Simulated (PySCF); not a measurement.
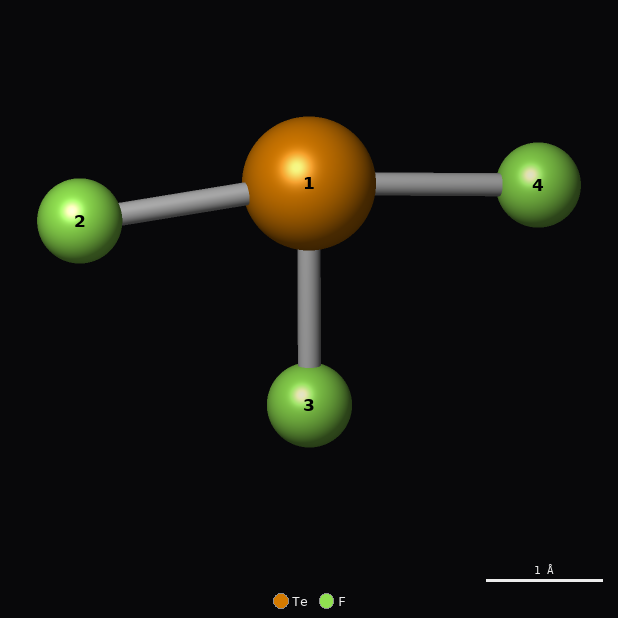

Orthographic view with a scale bar. Charge −1, singlet. The computed structure is the end point of a PBE0/def2-SVPD with core potentials optimisation.

Reconstruct the coordinates (Å) as seen: x to the right, y up, z towards the viewer, origin at the mean of the atomic positions.

```xyz
4
TeF3
Te   0.00   0.56   0.14
F   -1.98   0.24   0.69
F    0.00  -1.35  -0.35
F    1.98   0.55  -0.49
```

Timing: the run behind this (4 atoms in its input) needed 57 s of wall time on 4 threads (processor not recorded).
